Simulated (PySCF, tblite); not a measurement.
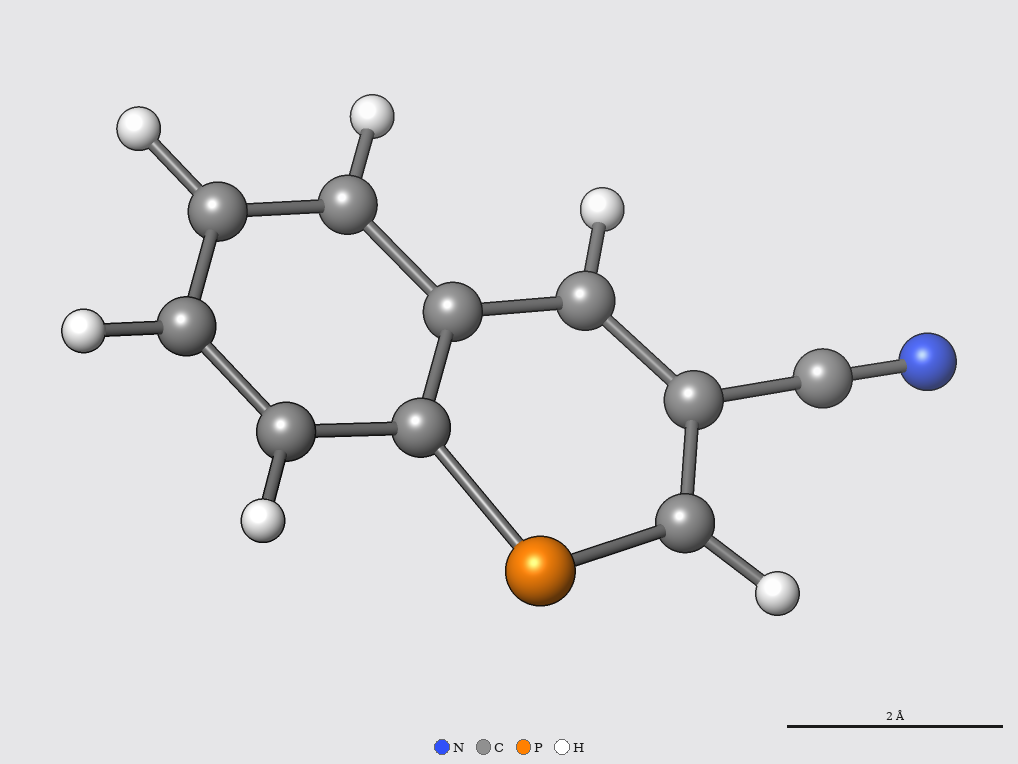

A ball-and-stick model of a molecule.

Computed geometry: GFN2-xTB optimisation. A GFN2-xTB frequency run at this geometry shows a minimum.

Describe the molecule.

It has 18 atoms: 10 carbon, 6 hydrogen, 1 nitrogen and 1 phosphorus (C₁₀H₆NP). SMILES: `N#Cc1cpc2ccccc2c1`. Independent rings (smallest set): 2 of 6 members, 2 of them aromatic. Among its groups: nitrile. This geometry has Cs symmetry. All atoms lie on one plane. Coordination: 1 C linear; 9 C trigonal planar; 1 P bent.

More results for the same structure follow; atom numbers are the same in all pictures, views and colours differ.

**Shape**

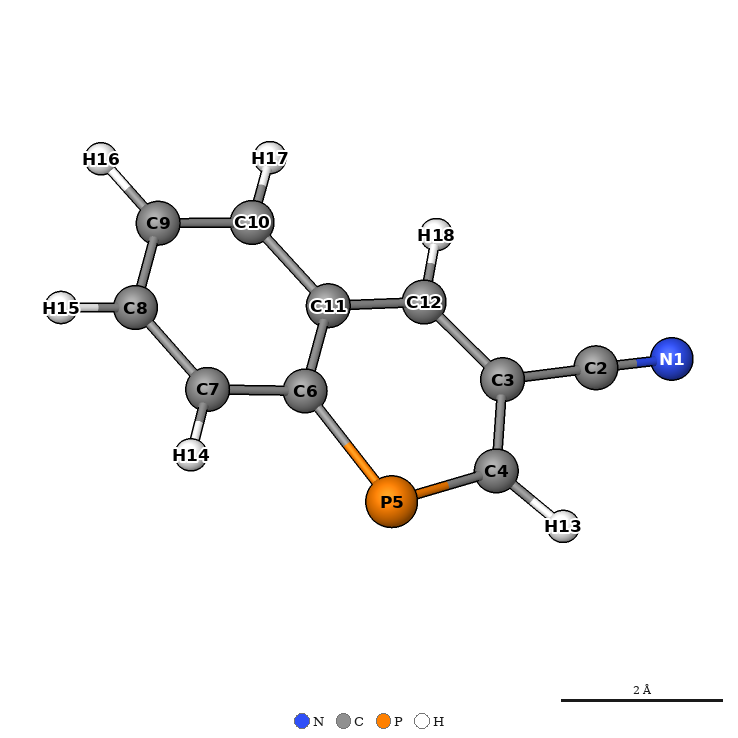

Atoms carry their numbers in the input. A GFN2-xTB frequency run at this geometry shows a minimum.

List the bonds and their lengths. Leave out bonds to hydrogen.

```tsv
bond	length (Å)	order
N1–C2	1.146	triple
C2–C3	1.417	delocalised
C3–C4	1.405	aromatic
C3–C12	1.378	aromatic
C4–P5	1.711	aromatic
P5–C6	1.776	aromatic
C6–C7	1.408	aromatic
C6–C11	1.418	aromatic
C7–C8	1.369	aromatic
C8–C9	1.401	aromatic
C9–C10	1.367	aromatic
C10–C11	1.413	aromatic
C11–C12	1.409	aromatic
```

**Dipole moment**

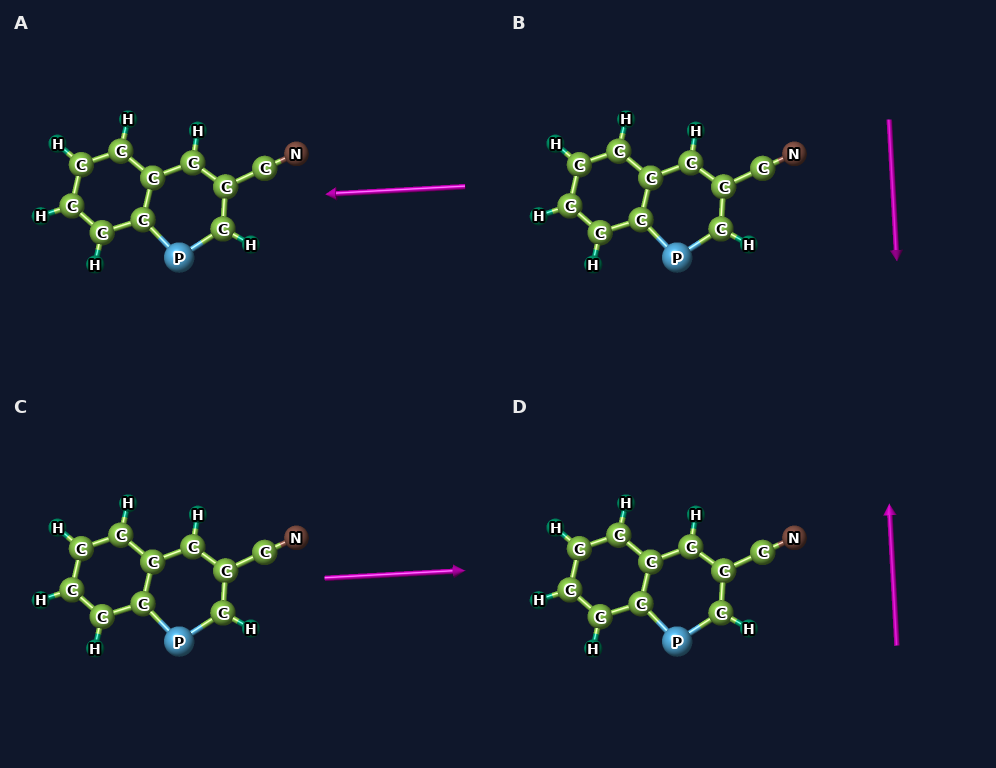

The same molecule four times, each with an arrow. A GFN2-xTB frequency run at this geometry shows a minimum. Method: PBE0/pcSseg-1, gas phase (PySCF 2.14.0).

Which arrow points along the dipole moment, from the negative to the positive end?

A. The dipole moment is 5.01 D.

**NMR shielding**

The questions are on isotropic NMR shieldings of the C atoms. A GFN2-xTB frequency run at this geometry shows a minimum. Properties computed with GIAO PBE0/pcSseg-1 NMR shielding, non-relativistic, gas phase (PySCF 2.14.0).

Which C atom is the most shielded (lowest chemical shift)?

C3 (69.4 ppm).

Which C atom is the least shielded (highest chemical shift)?

C4 (15.1 ppm).

How wide is the range of C shifts?

54.3 ppm.

List the isotropic NMR shieldings of the C atoms.

```tsv
atom	σ (ppm)
C2	61.7
C3	69.4
C4	15.1
C6	25.9
C7	45.8
C8	54.6
C9	51.2
C10	48.3
C11	49.4
C12	43.1
```

**Quadrupole coupling**

A GFN2-xTB frequency run at this geometry shows a minimum. Electric field gradients from the ground-state density, PBE0/pcSseg-1 (PySCF 2.14.0), non-relativistic apart from any core potentials.

Give the largest field-gradient component, the quadrupole coupling constant and the asymmetry for 14N at N1 (Q = 20.44 mb), 2H at H13 (Q = 2.86 mb), 2H at H14 (Q = 2.86 mb), 2H at H15 (Q = 2.86 mb), 2H at H16 (Q = 2.86 mb).

| atom | V_zz (a.u.) | e²qQ/h (MHz) | η |
| --- | --- | --- | --- |
| N1 | −0.969 | −4.65 | 0.07 |
| H13 | 0.317 | 0.213 | 0.08 |
| H14 | 0.320 | 0.215 | 0.08 |
| H15 | 0.326 | 0.219 | 0.06 |
| H16 | 0.325 | 0.219 | 0.06 |

The geometry is semi-empirical. Around P such bond lengths and angles can be off by a tenth of an ångström or more and by several degrees, and values that hang on the shape move with them.

One of the runs behind this, the PBE0/pcSseg-1 NMR shielding run (18 atoms in its input), took 2.5 min of wall time on one thread (processor not recorded).
